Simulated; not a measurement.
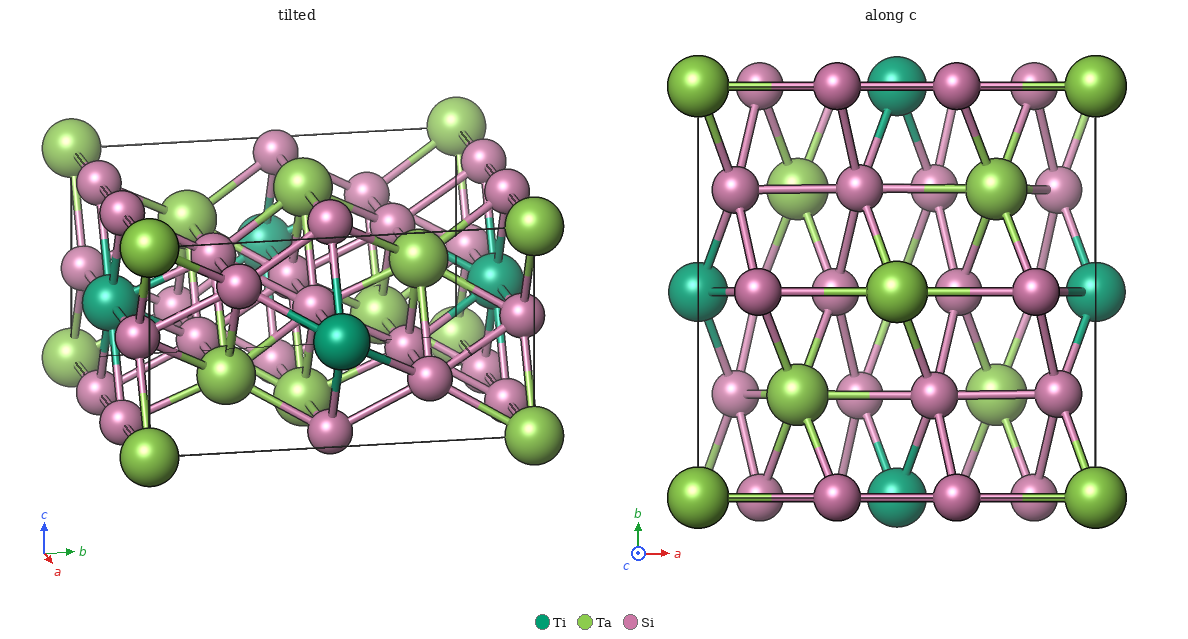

An orthographic ball-and-stick view of the structure, slightly off an axis and along the c axis. One conventional unit cell is outlined, and atoms on its boundary appear in each equivalent place.

Ta3TiSi8, space group C222 (No. 21), a = 8.388 Å, b = 8.681 Å, c = 4.799 Å, α = 90.00°, β = 90.00°, γ = 90.00°. The structure comes from a structure type filled with these elements by a generator (whether the compound takes this form wasn't checked). Earlier steps of the study may have refined or changed the cell and positions. It was run through an electronic-structure code as a DFT input.

This one geometry was computed with an electronic-structure code (DFT, plane waves, PAW) at three levels of theory: LDA, r2SCAN and PBE.

> Which level gives the highest pressure at this volume, and what does that say about its equilibrium volume?

Highest: PBE (0.0 GPa), which points to the largest equilibrium volume. Lowest, with the smallest volume: LDA (-7.7 GPa). Levels within 0.5 GPa of each other can't be told apart.

> How does the band gap change with the level of theory?

All levels give a metal.

> Collect the results in a table.

| level | cutoff (eV) | k-mesh of the run's cell | gap (eV) | pressure (GPa) |
| --- | --- | --- | --- | --- |
| LDA | 420 | 6×6×8 | metal | -7.7 |
| r2SCAN | 500 | 6×6×8 | metal | -3.0 |
| PBE | 420 | 6×6×8 | metal | 0.0 |

Gaps are taken on the k-mesh, the band path or extra points of each run.

Wall time of the runs with 12 atoms in the input: PBE single point, 1.7 min; LDA single point, 1.9 min; r2SCAN single point, 3.3 min. They ran on 4 threads of Arm Neoverse V1. Launch command: `dft run input.yaml --threads 4 --pin off --max-ram 8192MiB --backend cpu --events-out ev --progress --plain --runs-dir out`. This isn't a like-for-like benchmark. The hosts were shared with other jobs. The program was a development build.
